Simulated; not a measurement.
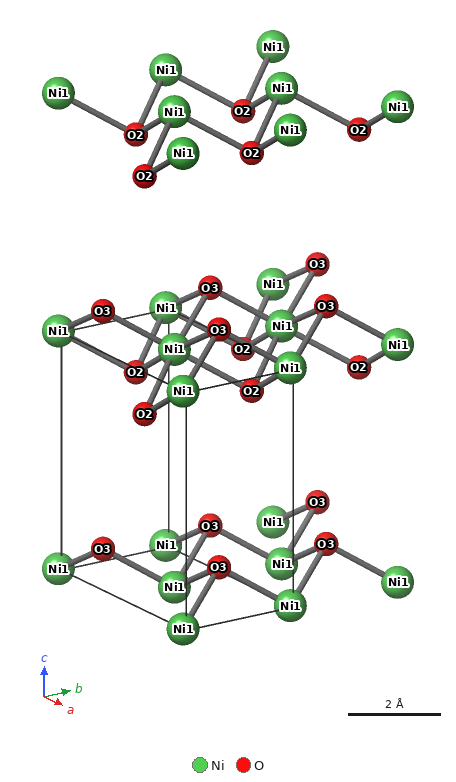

*The structure as given in the input (ball-and-stick view of the cell 2 times as large as that of the calculation, set on its symmetry axes, repeated 1 × 2 × 2, seen at an oblique angle; atoms are numbered from 1 in the order of the input). An atom can appear more than once, as a periodic image.*

Near neighbours in the periodic cell (some may lie outside the picture): Ni has 6 O at 1.78 to 1.99 Å; O has 3 Ni at 1.78 to 1.99 Å.

## Run report: NiO$_{2}$, single-point calculation

System: NiO$_{2}$ (Cm, 3 atoms in the cell).
Method: DFT PBE+U, scalar-relativistic, plane waves, PAW, Ueff = 6.2 eV on Ni d.

The structure was built on a prototype by a generator; it need not be a known phase. The run did not end well. It belongs to a series of runs on one base structure; here: atom 1 (Ni) moved 0.12 A along y. Figures and captions count atoms from 1; the log counts them from 0 in places.

## Input
```yaml
crystal:
  lattice:
    - [2.8153704324, 0.0, 0.0]
    - [-1.4076852162, 2.4381823155, 0.0]
    - [0.0, 0.0, 5.4792847541]
  atoms:
    - { symbol: Ni, position: [0.0246084961, 0.0492169922, 0.0], spin: 0.05 }
    - { symbol: O, position: [0.3333333333, 0.6666666667, 0.1743562364] }
    - { symbol: O, position: [0.6666666667, 0.3333333333, 0.8256437636] }
basis:
  ecutwfc: 420
  ecutrho_ratio: 4
kpoints:
  mp_grid: { grid: [10, 10, 6] }
hamiltonian:
  xc: pbe
  hubbard: { sites: [{ species: Ni, l: d, u_eff: 6.2 }] }
scf:
  occupations: { method: gaussian, width: 0.05 }
  lower_state_search: "off"
output:
  forces: true
  stress: true
  eigenvalues: true
  populations: true
  hubbard: { sites: [{ species: Ni, l: d }] }
  write_density: true
  write_potential: true
  elf: true
  volumetric_format: npy
magnetization:
  spin_polarized: true
checkpoint:
  read: start.run
  write: ck
  compress: false
  write_wavefunctions: false
  write_every: 100000
```

Machine: 2 threads of Arm Neoverse V2, 24 GiB of memory available, shared host.

Launch command:
```bash
dft run input.yaml --threads 2 --pin off --max-ram 2662MiB --backend cpu --events-out ev --progress --plain --runs-dir out
```

## What the program printed
```
Warning: checkpoint.read: the run can stay near the saved state's solution: 1 site(s) moved relative to the saved geometry (max |Δs| = 4.922e-2 fractional); the SCF starts from the saved state under `checkpoint.density_extrapolation: transplant`, in force with no word given. A run without `checkpoint.read` takes nothing of the state. A lower free energy from it at the same positions (and U, V and field ramp, if any) shows a solution that this start missed, and an equal or higher one rules none out (checkpoint.read, Limitations, in the input reference)
Ni: projections on atomic orbitals take those of the free atom [Ne] 3s2 3p6 3d8 4s2, of charge +0.00 (hamiltonian.pseudopotentials.projection_atoms); the dataset's partial waves leave at most 1.6e-6 of an orbital's norm unspanned inside its sphere
O: projections on atomic orbitals take those of the free atom [He] 2s2 2p4, of charge +0.00 (hamiltonian.pseudopotentials.projection_atoms); the dataset's partial waves leave at most 1.9e-8 of an orbital's norm unspanned inside its sphere
Engine: dft, aarch64-unknown-linux-gnu
Pseudopotentials: kind: paw
Pseudopotential: Ni, paw, valence charge 18, recommended cutoff 420 eV (normal), Ni.paw
Pseudopotential: O, paw, valence charge 6, recommended cutoff 420 eV (normal), O.paw
Functional definition: PBE
  parameter kappa = 0.804
  parameter beta = 0.06672455060314922
  exchange = pbe_x(kappa = kappa, mu = beta*pi^2/3)
  correlation = pbe_c(beta = beta)
Crystal: 3 atoms, lattice volume = 37.612 Å³
Basis set: ecut = 420 eV, 727 PW (Γ), exchange–correlation on 40×40×80 points (8 copies of the dense FFT grid, shifted against one another)
Bands: 20, of which v1, the nominal top of the filled ones, is band 15 counted from 1 (14 counted from 0)
Symmetry: 2 space group operations
Space group: Cm (ITA 8), of the structure as read, at distance tolerance 3.4e-5 Å
Magnetic group: BNS 8.32 (UNI 39), of the structure as read, at distance tolerance 3.4e-5 Å
k-points: 172 of 600 (time reversal used)
Non-local potential: Ni, projectors of the file, l = 0: 3, l = 1: 2, l = 2: 3, l = 3: 1
Non-local potential: O, projectors of the file, l = 0: 2, l = 1: 2, l = 2: 1
PAW form: soft (Blöchl's): semilocal exchange-correlation on the pseudo side does not see the compensation charge
PAW one-centre angular grid: Ni, 590 points (default); XC on 64 Gauss nodes
PAW one-centre angular grid: O, 110 points (default); XC on 64 Gauss nodes
Initial density: read from a saved state, or passed on in memory by an earlier SCF of this step, an earlier step, the calling program or the single point that the run made first, carried with its atoms to this geometry
Starting moments: Σ|m| = 0.05 μB on 1 of 3 sites; this step starts from the density that it was given
Initial wavefunctions: pseudopotential atomic-orbital guess
Functional: x = pbe(κ = 0.804, μ = 0.2195149727645171), c = pbe(β = 0.06672455060314922)
iter 1 solved again at ethr=4.97e-4 eV; its pass at ethr=3.10e-3 eV (dr2=1.49e-1 eV) is discarded
SCF iter   1: F=—  HF=-6968.208652 eV  |F-HF|=—  |Δ(HF+E_count)|=         —  Δρ=2.82e-2 (↑2.80e-2 ↓2.82e-2)  dr2=1.50e-1  dr2_m=5.76e-4  M=0.000 μB ∫|m|=0.001 μB  β_m=0.30  ethr=4.97e-4  ⟨swp⟩=1.0  Hψ=39076  notcnv=0
preconditioner: auto → none  [insulator: Δε(μ)=1.676 eV  Ē_g=14.581 eV  σ=0.050 eV  W_gap=1.00  n_scr=10 (ndim 8)  ℏωp=28.4 eV  f_vac=0.312  D(μ)=0.00/eV (n_scr^D=0)  ε∞_Penn≈4.8]
SCF iter   2: F=—  HF=-6968.280152 eV  |F-HF|=—  |Δ(HF+E_count)|=   7.15e-2  Δρ=1.95e-2 (↑1.94e-2 ↓1.95e-2)  dr2=6.52e-2  dr2_m=2.82e-4  M=0.000 μB ∫|m|=0.001 μB  β_m=0.55  ethr=4.97e-4  ⟨swp⟩=2.0  Hψ=8600  notcnv=0
SCF iter   3: F=—  HF=-6968.394032 eV  |F-HF|=—  |Δ(HF+E_count)|=   1.14e-1  Δρ=1.94e-2 (↑1.93e-2 ↓1.94e-2)  dr2=4.22e-1  dr2_m=1.17e-5  M=0.000 μB ∫|m|=0.000 μB  β_m=0.34  ethr=2.17e-4  ⟨swp⟩=2.9  Hψ=12330  notcnv=0  recentre
SCF iter   4: F=—  HF=-6968.351981 eV  |F-HF|=—  |Δ(HF+E_count)|=   4.21e-2  Δρ=2.84e-3 (↑2.84e-3 ↓2.74e-3)  dr2=1.89e-3  dr2_m=5.48e-6  M=0.000 μB ∫|m|=0.000 μB  β_m=0.47  ethr=2.17e-4  ⟨swp⟩=2.2  Hψ=13836  notcnv=0  defer=344
SCF iter   5: F=—  HF=-6968.353574 eV  |F-HF|=—  |Δ(HF+E_count)|=   1.59e-3  Δρ=5.49e-4 (↑5.49e-4 ↓5.34e-4)  dr2=6.45e-5  dr2_m=2.18e-7  M=0.000 μB ∫|m|=0.000 μB  β_m=0.51  ethr=6.29e-6  ⟨swp⟩=2.6  Hψ=11771  notcnv=0  defer=344
SCF iter   6: F=—  HF=-6968.353662 eV  |F-HF|=—  |Δ(HF+E_count)|=   8.76e-5  Δρ=1.19e-4 (↑1.19e-4 ↓1.16e-4)  dr2=7.72e-6  dr2_m=5.71e-9  M=0.000 μB ∫|m|=0.000 μB  β_m=0.68  ethr=2.15e-7  ⟨swp⟩=2.3  Hψ=11134  notcnv=0  defer=344
SCF iter   7: F=—  HF=-6968.353689 eV  |F-HF|=—  |Δ(HF+E_count)|=   2.74e-5  Δρ=3.27e-4 (↑3.26e-4 ↓3.27e-4)  dr2=2.42e-4  dr2_m=9.80e-10  M=0.000 μB ∫|m|=0.000 μB  β_m=0.42  ethr=2.57e-8  ⟨swp⟩=2.9  Hψ=11831  notcnv=0  defer=344  recentre
SCF iter   8: F=—  HF=-6968.353665 eV  |F-HF|=—  |Δ(HF+E_count)|=   2.46e-5  Δρ=3.54e-5 (↑3.54e-5 ↓3.54e-5)  dr2=7.02e-7  dr2_m=8.16e-10  M=0.000 μB ∫|m|=0.000 μB  β_m=0.59  ethr=2.57e-8  ⟨swp⟩=2.2  Hψ=10404  notcnv=0  defer=344
iter 9 did not close the SCF: its close was put off for a magnetic moment that had not settled (scf_convergence_deferred on its scf_iter line)
SCF iter   9: F=-6968.353665 eV  HF=-6968.353665 eV  |F-HF|=3.52e-8  |Δ(HF+E_count)|=   3.76e-7  Δρ=1.07e-5 (↑1.05e-5 ↓1.07e-5)  dr2=4.01e-8  dr2_m=2.17e-10  M=0.000 μB ∫|m|=0.000 μB  β_m=0.75  ethr=3.33e-10  ⟨swp⟩=12.1  Hψ=52869  notcnv=0
iter 10 did not close the SCF: its close was put off for a magnetic moment that had not settled (scf_convergence_deferred on its scf_iter line)
SCF iter  10: F=-6968.353665 eV  HF=-6968.353665 eV  |F-HF|=2.91e-9  |Δ(HF+E_count)|=   7.41e-8  Δρ=2.46e-6 (↑2.16e-6 ↓2.46e-6)  dr2=1.42e-9  dr2_m=7.79e-11  M=0.000 μB ∫|m|=0.000 μB  β_m=0.87  ethr=1.34e-10  ⟨swp⟩=6.6  Hψ=43712  notcnv=0
iter 11 did not close the SCF: its close was put off for a magnetic moment that had not settled (scf_convergence_deferred on its scf_iter line)
SCF iter  11: F=-6968.353665 eV  HF=-6968.353665 eV  |F-HF|=3.49e-10  |Δ(HF+E_count)|=   5.85e-9  Δρ=9.92e-7 (↑9.61e-7 ↓9.92e-7)  dr2=6.91e-10  dr2_m=3.04e-11  M=0.000 μB ∫|m|=0.000 μB  β_m=0.85  ethr=4.74e-12  ⟨swp⟩=5.7  Hψ=39705  notcnv=0
SCF iter  12: F=-6968.353665 eV  HF=-6968.353665 eV  |F-HF|=1.25e-9  |Δ(HF+E_count)|=  2.87e-10  Δρ=1.17e-6 (↑1.17e-6 ↓1.13e-6)  dr2=1.32e-9  dr2_m=1.69e-11  M=0.000 μB ∫|m|=0.000 μB  ethr=2.30e-12  ⟨swp⟩=5.1  Hψ=40028  notcnv=0
SCF 1 converged in 12 iterations: F = -6968.353665 eV  dr2 = 1.32e-9
  greatest PAW one-centre occupation: 1.000 electrons in one spin orbital (limit 2), on the Ni atom at site 0 (counted from 0), in its partial waves of l = 0
```

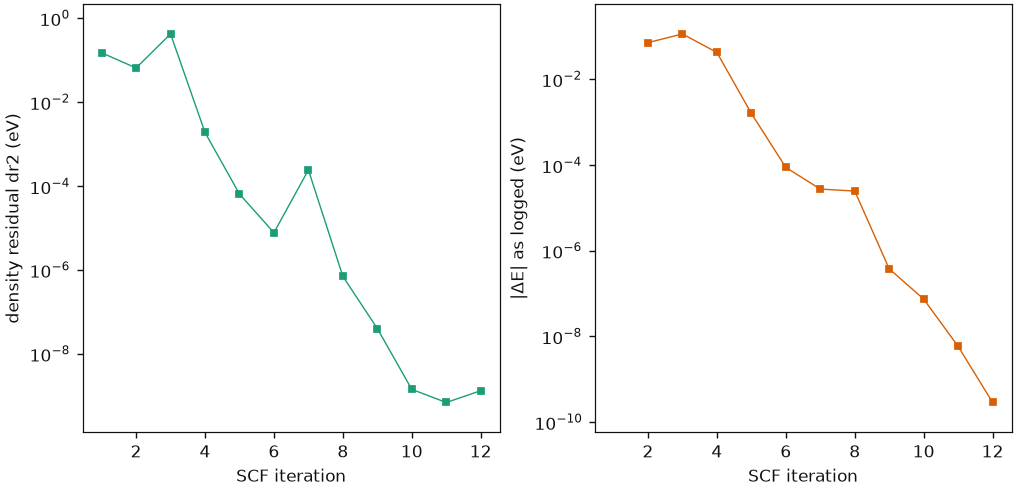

*Convergence of the self-consistent field: density residual dr2 and size of the energy change against the SCF iteration.*

The residual falls unevenly and jumps up by a factor of two or more 2 times on the way down. The field converged; the run failed or was cut off later.

```
SCF converged after 12 iterations
Magnetization: 0.0000 μB (15.0000 up, 15.0000 down)
Absolute magnetization: 0.0004 μB (∫|ρ↑−ρ↓|, with the PAW one-centre terms)
Spin contamination: 0.0000 ħ² per cell (⟨S²⟩ above its minimum at these occupations)
Per-site moments (μB) at R_I (Å): [(-0.00016289124681008113, 0.7354868257619418), (7.382661675133464e-5, 0.7354868257619418), (7.621658184227582e-5, 0.7577140803664318)]
Free energy (F): -6968.353665 eV
Harris-Foulkes:  -6968.353665 eV  (|F-HF|=1.25e-9)
Internal energy: -6968.353665 eV  (E = F + TS)
E sigma→0 (E₀):  -6968.353665 eV
Fermi energy:    4.838925 eV
--- Per-component energies (eV) ---
  E_band       = -593.251422
  E_kinetic    = 623.400775
  E_local      = -7398.865993  (includes V_loc(G=0)·N_el)
  E_nonlocal   = 724.290521
  E_hartree    = 3175.273215
  E_xc         = -230.604235
  E_vxc        = -295.298685  (∫ρ·V_xc dr)
  E_hubbard    = 3.175273  (on-site DFT+U / exact-exchange correction)
  E_vhub       = -19.051223  (the Hubbard potential's part of the band-sum identity)
  E_paw        = -1935.712413  (= ΣΔE_a)
  E_vpaw       = -578.281942  (= ΣTr[D̂ρ^β])
  E_aug_tail   = 0.005083  (compensation charges beyond the density's cutoff)
  E_ewald      = -1929.315891
  E_smearing   = -0.000000  (= −TS)
  E_closure    = -0.000000  (closes the sum)
  Σ components = -6968.353665   (vs F -6968.353665, Δ=0.00e0)
--- Forces (eV/Å), atoms counted from 1 ---
  atom   1  Ni     0.00000000    -3.02633309    -0.06024626
  atom   2  O      0.00000000     1.69775697     0.25247068
  atom   3  O      0.00000000     1.32857604    -0.19222652
  max |Σ_I F_I| component: 2.10e-6 eV/Å
--- Stress (GPa, compression-positive) ---
        1.352864       0.000000       0.000000
        0.000000       3.090454       1.502602
        0.000000       1.502603       1.791293
  P = ⅓ Tr σ = 2.0782 GPa (20.782 kbar)
--- Band table (eV; the first three rows and the last of 344) ---
  k-point 0 ↑: bands = ["-99.1431", "-59.5962", "-59.5765", "-59.3097", "-14.7046", "-12.5079", "-2.0971", "-1.3592", "-1.3205", "0.4038", "0.4123", "2.9629", "3.5676", "3.8128", "3.8830", "6.8033", "6.8544", "11.7915", "15.6376", "16.8107"]
  k-point 1 ↑: bands = ["-99.1431", "-59.5962", "-59.5765", "-59.3097", "-14.7012", "-12.5142", "-2.0713", "-1.3591", "-1.3215", "0.4035", "0.4122", "2.9777", "3.4890", "3.8115", "3.8841", "6.8041", "6.8516", "12.0250", "15.3049", "16.8693"]
  k-point 2 ↑: bands = ["-99.1431", "-59.5962", "-59.5765", "-59.3097", "-14.6945", "-12.5269", "-2.0177", "-1.3588", "-1.3238", "0.4029", "0.4120", "3.0317", "3.3144", "3.8101", "3.8856", "6.8060", "6.8470", "12.6585", "14.5214", "16.9495"]
  k-point 171 ↓: bands = ["-99.1389", "-59.6357", "-59.5967", "-59.3032", "-13.1110", "-12.6682", "-2.2568", "-1.3566", "-0.4621", "0.1841", "0.8682", "1.0912", "2.0572", "2.6018", "3.3502", "6.1191", "6.2401", "16.5543", "18.4840", "19.4680"]
Occupation matrices written to [file]
--- Löwdin populations: 3 sites ---
  site symbol       q [e]    m [muB]
     0     Ni     16.7606    -0.0002
     1      O      6.5621     0.0001
     2      O      6.5632     0.0001
  spilling = 0.003803 (of n_electrons = 30.000000)
--- Occupation matrices: 1 shell (run DFT+U table (all-electron-ortho-atomic); ε = 7.24e-4) ---
  Ni0 d_3D: site group Cs (m)
  Ni0 d_3D up     Tr n = 4.0970  λ = 0.555 0.561 0.992 0.994 0.994  [yz 0.60 A'(1.00) | xz 0.62 A''(1.00) | z2 1.00 A'(1.00) | 2× xy 0.31 A'(0.50)]
  Ni0 d_3D dn     Tr n = 4.0971  λ = 0.555 0.561 0.992 0.994 0.994  [yz 0.60 A'(1.00) | xz 0.62 A''(1.00) | z2 1.00 A'(1.00) | 2× xy 0.31 A'(0.50)]
  Tr n, λ and their labels are of the run-group-symmetrised matrices; stabiliser: 2 of 4 elements of G0×{1,Θ} (closed), max defect 1.1e-15 at τ = 1.5e-4
```

## File populations.tsv
```
# site	symbol	l	j	q_up	q_dn
# orbitals = lowdin
# n_electrons = 30.000000
# spilling = 0.003803
# projection_atom_Ni: [Ne] 3s2 3p6 3d8 4s2
# projection_atom_O: [He] 2s2 2p4
0	Ni	0_3S	-	0.998021	0.998021
0	Ni	0_4S	-	0.232043	0.232046
0	Ni	1_3P	-	2.999040	2.999040
0	Ni	2_3D	-	4.151129	4.151301
1	O	0_2S	-	0.935192	0.935195
1	O	1_2P	-	2.345893	2.345801
2	O	0_2S	-	0.935266	0.935269
2	O	1_2P	-	2.346375	2.346282
```

## Outcome

| quantity | value |
| --- | --- |
| outcome | stopped at the time limit |
| space group (tolerance 0.01 Å) | Cm (8) |
| electrons treated | 30 |
| free energy | −6968.3537 eV |
| Fermi energy | 4.839 eV |
| gap on the k-point mesh | 1.68 eV |
| net moment of the cell | 0.00 μB |
| integrated absolute moment | 0.00 μB |
| pressure | 2.08 GPa |
| largest force (length of the vector) | 3.027 eV/Å |
| wall time | 27 s (CPU time 54 s) |
| peak memory | 0.54 GiB |

The run was cut off by its time limit, so the output is incomplete.
